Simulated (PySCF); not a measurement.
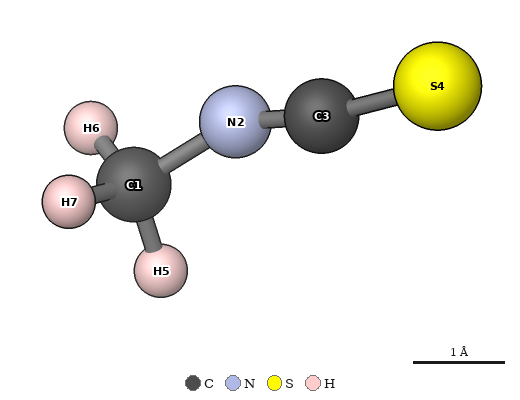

C2H3NS, before the relaxation. A ball-and-stick model, seen at a tilt.

The start comes from GFN2-xTB.

These are results of PySCF 2.14.0, density-fitted response routines, PBE0-D3(BJ)/def2-SVP geometry optimisation, gas phase, not measurements.

```xyz
7

C    -0.9781   -0.0232    0.1295
N     0.3771    0.3469    0.1408
C     1.5307    0.0582    0.1166
S     3.0841   -0.0519    0.1038
H    -1.2208   -0.5727   -0.7836
H    -1.5738    0.8894    0.1670
H    -1.2158   -0.6418    0.9985
```

### Predict the outcome.

The energy falls by 1.69 kcal/mol in 9 geometry steps. The largest force component goes from 1.2 to 0.015 eV/Å. N2 moves most after the best rigid fit: 0.32 Å. Largest moves by element: N 0.32 Å, S 0.20 Å, H 0.16 Å, C 0.05 Å. Some distances before and after: C3–S4 1.557 → 1.587 Å, C1–H5 1.093 → 1.102 Å, N2–C3 1.189 → 1.181 Å, C1–N2 1.405 → 1.398 Å. Bond angles that change, for instance: C1–N2–C3 150.6° → 179.2°, N2–C3–S4 170.0° → 179.9°, N2–C1–H6 107.8° → 110.8°.

Step by step:

```tsv
step	E − E(0), kcal/mol	largest force component, eV/Å
0	0.00	1.2312
1	-1.35	0.2970
2	-1.52	0.0919
3	-1.57	0.0747
4	-1.58	0.0815
5	-1.63	0.0950
6	-1.66	0.0745
7	-1.69	0.0564
8	-1.69	0.0304
9	-1.69	0.0151
```

The structure at the end:

```xyz
7

C    -0.9944   -0.0426    0.1285
N     0.4021    0.0293    0.1235
C     1.5822    0.0729    0.1187
S     3.1681    0.1333    0.1121
H    -1.3634   -0.5424   -0.7819
H    -1.4378    0.9656    0.1699
H    -1.3535   -0.6112    1.0018
```

After the run, drawn alike:

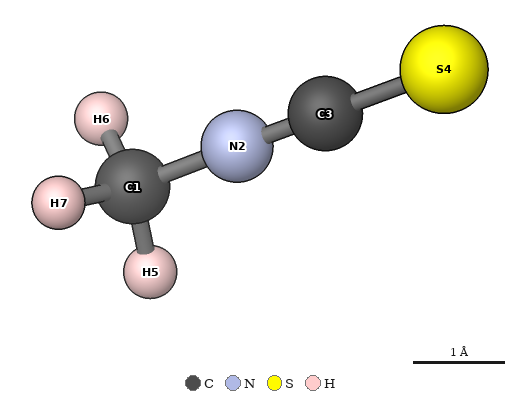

Cost: the PBE0-D3(BJ)/def2-SVP geometry optimisation behind this (7 atoms in its input) took 22 s of wall time on one thread (processor not recorded).
